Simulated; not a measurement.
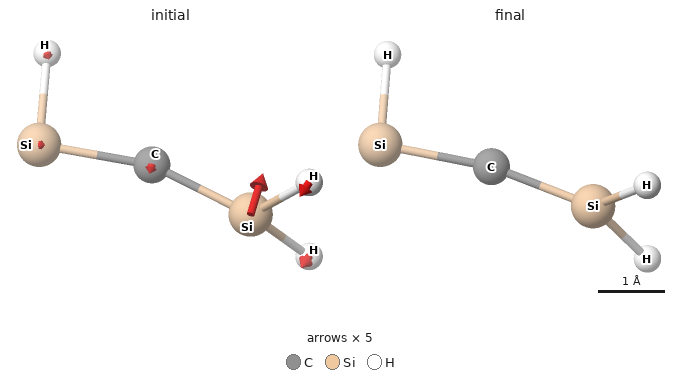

The structure of CH₃Si₂ (charge −1) before (left) and after (right) a relaxation, at one scale. The red arrows give the displacements, 5 times their true length.

Style: ball-and-stick. Shown from a free direction.

These are results of RKS PBE0-D4/def2-TZVPD, not measurements. Set-up: force threshold 0.005 eV/Å; at most 200 steps.

Question: Summarise the run.

Answer: The atom that moves furthest after the best rigid fit is a Si atom (0.15 Å). By element the largest moves are Si 0.15 Å, H 0.05 Å, C 0.03 Å. Near-neighbour distances that change, for instance: C–Si 1.728 → 1.692 Å, H–Si 1.518 → 1.496 Å, C–Si 1.753 → 1.733 Å, H–Si 1.570 → 1.550 Å. Bond angles that change, for instance: Si–C–Si 162.0° → 168.8°, C–Si–H 122.6° → 125.4°. Over 8 geometry steps the energy falls by 0.038 eV. Largest force component: 0.53 eV/Å at the start, 0.0047 eV/Å at the end. Cost: 25 s on 2 threads of Arm Neoverse V2, with other jobs on the host.
